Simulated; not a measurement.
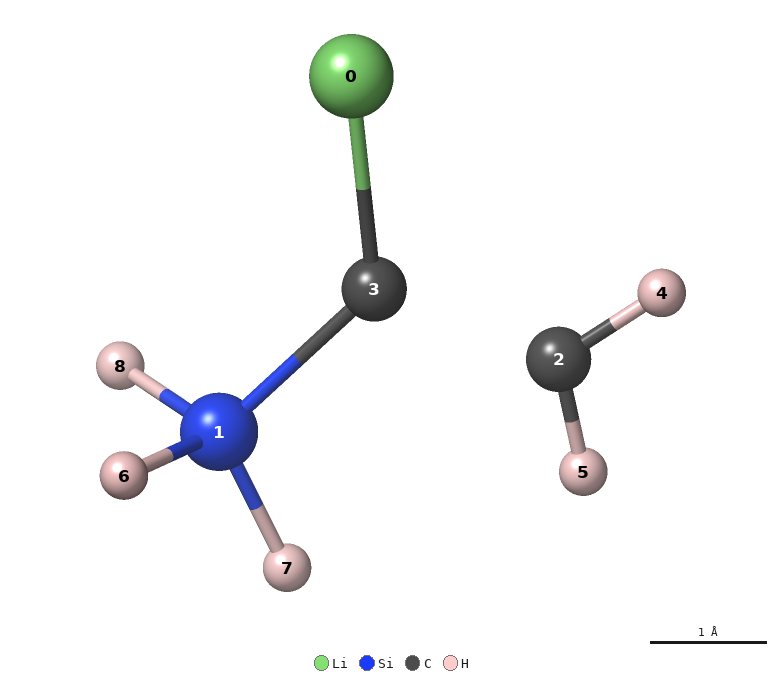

The structure as it stands in the input. Atoms are numbered from 0, in the order of the input.

Input file:

```yaml
crystal:
  periodic: [false, false, false]
  atoms:
    - {symbol: Li, position_ang: [-1.814251, -0.215078, 2.016215]}
    - {symbol: Si, position_ang: [0.586298, -1.246869, -0.396002]}
    - {symbol: C, position_ang: [-0.204512, 1.637921, -0.095144]}
    - {symbol: C, position_ang: [-0.476767, 0.039859, 0.510545]}
    - {symbol: H, position_ang: [-0.728014, 2.501410, 0.307629]}
    - {symbol: H, position_ang: [0.489373, 1.880655, -0.898477]}
    - {symbol: H, position_ang: [1.440608, -1.932170, 0.507833]}
    - {symbol: H, position_ang: [1.389865, -0.627255, -1.389359]}
    - {symbol: H, position_ang: [-0.225145, -2.228288, -1.024314]}
basis:
  gaussian: {orbitals: def2-SVP}
hamiltonian: {xc: pbe, dispersion: d4}
relax: {f_tol: 0.03, max_steps: 250}
```

Command:

```sh
dft run in.yaml --threads 2 --pin off --events-out ev --progress --plain --max-ram 4352MiB
```

Result (its end):

```
mean field -10224.10370883 eV, -375.7288811531 hartree, gradient 2.0e-5 eV, S^2 0.000000; 1 other end points of the search recorded, 0 dependent functions left out
the calculation of the forces begins
reference -10224.10375827 eV, -375.7288829698 hartree; 17, 17 occupied and 63, 63 virtual orbitals, 938 factors
Total energy: -10224.27945116 eV, -375.7353395646 hartree
Atom 0 at    -1.698698    -0.130810     1.881327 Å, force     0.002923    -0.013156    -0.000516 eV/Å
Atom 1 at     0.570187    -1.131703    -0.401845 Å, force    -0.002801     0.004876     0.009524 eV/Å
Atom 2 at    -0.247172     1.480033    -0.019872 Å, force    -0.000595    -0.012824     0.002268 eV/Å
Atom 3 at    -0.428008     0.207005     0.426127 Å, force    -0.012071     0.011528     0.003065 eV/Å
Atom 4 at    -0.790372     2.356221     0.402784 Å, force     0.008336     0.008158    -0.010924 eV/Å
Atom 5 at     0.452344     1.768609    -0.840767 Å, force    -0.002182     0.005038     0.003364 eV/Å
Atom 6 at     1.419359    -1.885057     0.605016 Å, force     0.002796    -0.001062    -0.004869 eV/Å
Atom 7 at     1.505490    -0.659662    -1.503203 Å, force     0.002892    -0.006578    -0.002719 eV/Å
Atom 8 at    -0.325674    -2.194451    -1.010639 Å, force     0.000701     0.004019     0.000808 eV/Å
Dipole moment:    -0.961531     0.032710     1.043750 e Å
```

Timing: the calculation behind this (9 atoms in its input) took 12 s on 2 threads of Arm Neoverse V1. The host was shared, and the program was a development build.
